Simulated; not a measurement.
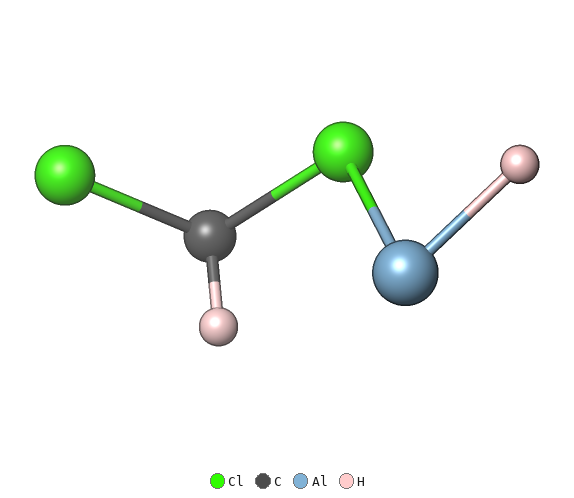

Charge −1, singlet. The computed structure is the end point of a PBE0-D4/def2-TZVPD optimisation. No frequency run is at hand to confirm it as a minimum. Properties computed with RKS PBE0-D4/def2-TZVPPD.

Estimate the HOMO energy (Kohn–Sham orbital).

Answer. −1.27 eV.

Run time: the PBE0-D4/def2-TZVPPD run behind this (6 atoms in its input) took 4.6 s of wall time on 2 threads of Arm Neoverse V1. The host was shared, so the time is rough. The program was a development build.
